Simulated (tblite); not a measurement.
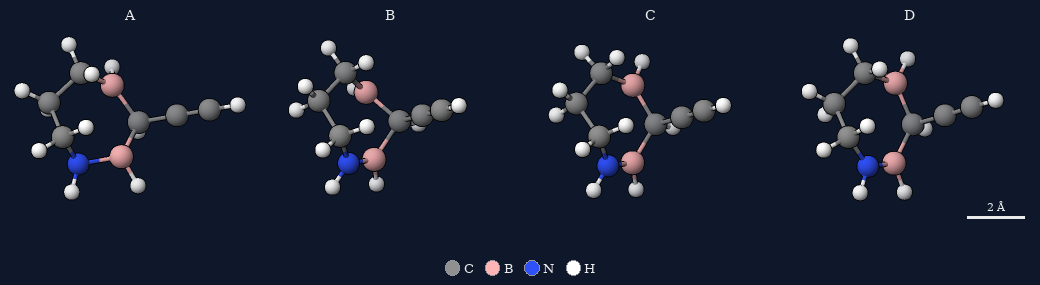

4 geometries from one relaxation of C₆H₁₁B₂N, in shuffled order. The picture is a ball-and-stick view, seen at a tilt.

Computed with GFN2-xTB geometry optimisation, gas phase in tblite. 

Question: Put them in the order of the run, from the start to the converged end.

Answer: A, D, C, B. They are steps 0, 78, 120, 181, at +2.082 eV, +0.272 eV, +0.136 eV relative to the last. An H atom moves most after the best rigid fit: 2.04 Å. By element the largest moves are H 2.04 Å, C 1.43 Å, B 0.96 Å, N 0.37 Å. Near-neighbour distances that change, for instance: B–N 1.539 → 1.378 Å, B–C 1.598 → 1.562 Å, B–C 1.589 → 1.622 Å, C–C 1.229 → 1.199 Å. Among the angles between lasting bonds that change: C–N–B 106.7° → 127.5°, B–C–B 110.8° → 98.0°, C–B–C 132.4° → 119.9°. Groups turn about B–C by about 65°, C–C by about 25°, C–C by about 20°. Over 181 geometry steps the energy falls by 2.082 eV. Cost: 1.4 s on 1 thread of Arm Neoverse V1, with other jobs on the host.
